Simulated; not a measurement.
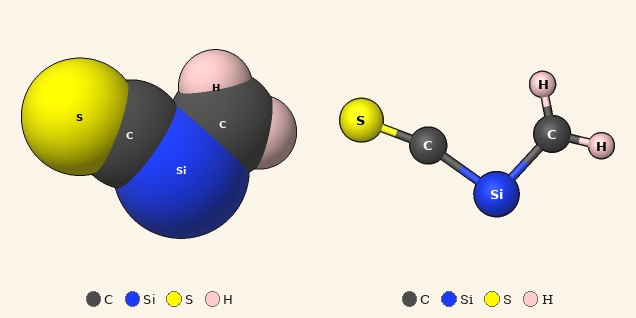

The same structure drawn twice, from different directions.

The geometry was computed by an optimisation with PBE-D4/def2-SVP. No frequency run is at hand to confirm it as a minimum.

Describe the molecule.

It has 6 atoms: 2 carbon, 2 hydrogen, 1 sulfur and 1 silicon (C2H2SSi). The point group is Cs. All atoms lie on one plane. Coordination, clear cases only: 1 Si bent; 1 C trigonal planar.

Run time: the run behind this (6 atoms in its input) took 19 s of wall time on 2 threads of Arm Neoverse V1. The host was shared with other jobs. The program was a development build.
